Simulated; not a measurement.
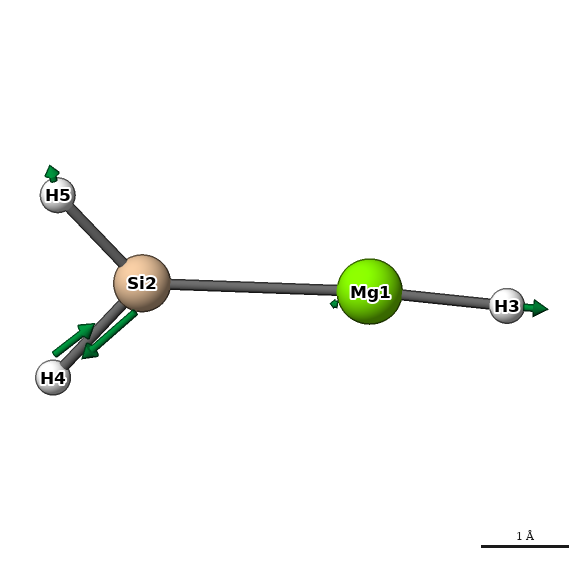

Arrows show the forces on the atoms, 0.4 Å of arrow for 1 eV/Å; forces under a tenth of the largest aren't drawn. Charge +1, singlet. Level of theory: PBE-D4/def2-TZVPP.

On which atom is the force largest, and how large is it?

On Si2: 2.23 eV/Å.

Along which bond is the force strongest?

Si2–H4, now 1.626 Å: the forces pull its atoms together, so a first step downhill shortens it.

List the force components in the frame of the picture (x right, y up, z towards the viewer), in eV/Å.

```tsv
atom	Fx	Fy	Fz
Mg1	−0.24	0.03	−0.02
Si2	−1.57	−1.37	−0.81
H3	0.75	−0.06	0.06
H4	1.19	0.92	0.55
H5	−0.13	0.48	0.23
```

Timing: the PBE-D4/def2-TZVPP run behind this (5 atoms in its input) took 0.55 s on 4 threads (processor not recorded). The program was a development build.
